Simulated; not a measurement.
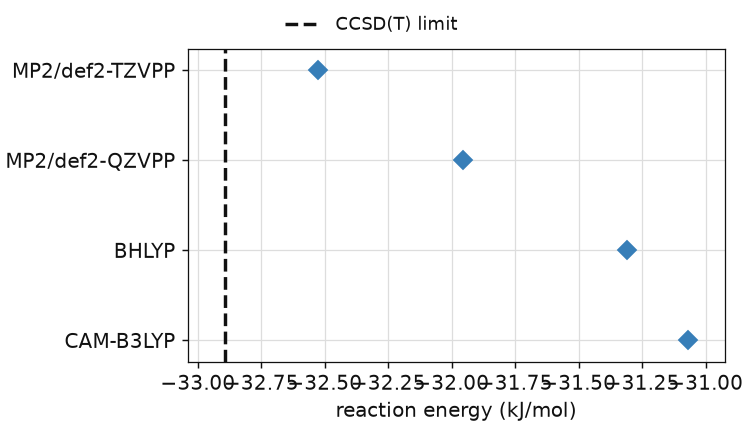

Electronic reaction energy of C₂H₉NSi (CC[SiH2]N) + CH₇ClOSi₂ (C[Si](O)([SiH3])Cl) → C₂H₁₀Si₂ (CC[SiH2][SiH3]) + CH₆ClNOSi (C[Si](N)(O)Cl) (SMILES in brackets) at several levels (functionals in def2-TZVPP unless a basis is named), isolated molecules at PBE0-D4 triple-zeta geometries, minima by their frequencies, no zero-point or thermal terms. The line is frozen-core CCSD(T) at the basis limit (MP2 extrapolated from triple and quadruple zeta, plus CCSD(T) less MP2 in a smaller set). The distance of MP2/def2-TZVPP and MP2/def2-QZVPP to the limit includes basis error.

Which level comes closest to the line (CCSD(T) limit), and which misses most?

Closest MP2/def2-TZVPP (−32.5 kJ/mol), against −32.9 kJ/mol; farthest CAM-B3LYP (−31.1 kJ/mol).

Give the values.

| level | kJ/mol | less CCSD(T) limit |
| --- | --- | --- |
| MP2/def2-TZVPP | −32.5 | 0.4 |
| MP2/def2-QZVPP | −32.0 | 0.9 |
| BHLYP | −31.3 | 1.6 |
| CAM-B3LYP | −31.1 | 1.8 |
| CCSD(T) limit | −32.9 | 0.0 |

Note: one conformer of each flexible molecule.
